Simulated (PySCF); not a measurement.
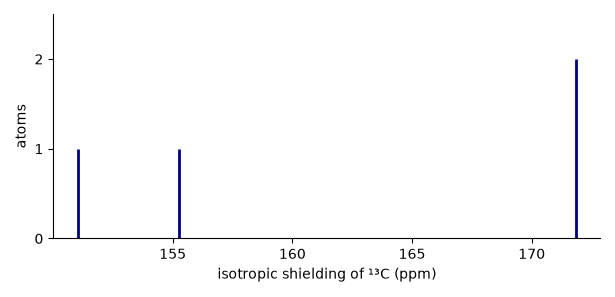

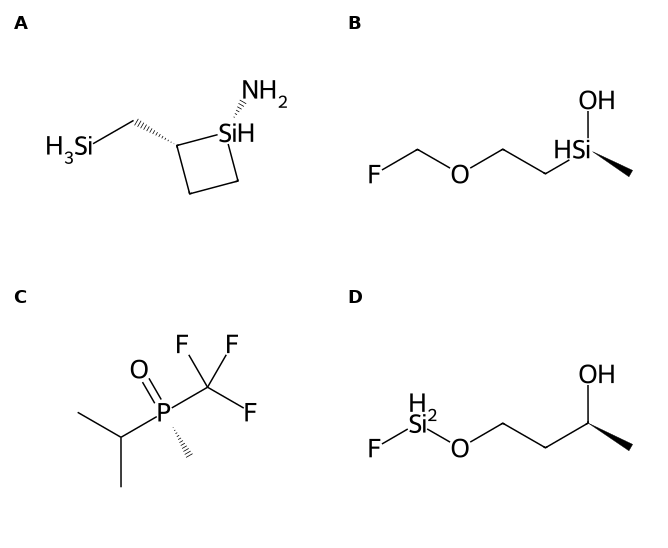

The sticks are computed shieldings of one of the molecules, for one fixed geometry (GFN2-xTB) with near-equal lines merged to their mean. Low shielding means a high chemical shift. Method: GIAO PBE0/pcSseg-1 NMR shielding, non-relativistic, gas phase (PySCF 2.14.0).

Which molecule gives this pattern?

Answer. A, `N[Si@@H]1CC[C@@H]1C[SiH3]`. Its 4 C atoms give lines at 151.0, 155.3, 171.8 (2 atoms) ppm.

The geometry is semi-empirical. Around P, Si such bond lengths and angles can be off by a tenth of an ångström or more and by several degrees, and values that hang on the shape move with them.

Cost: 4 timed runs behind this (PBE0/pcSseg-1 NMR shielding; inputs of 19 to 20 atoms) needed 31 to 80 s of wall time each, on one thread of various Arm Neoverse and Intel Xeon processors. The hosts were shared with other jobs.
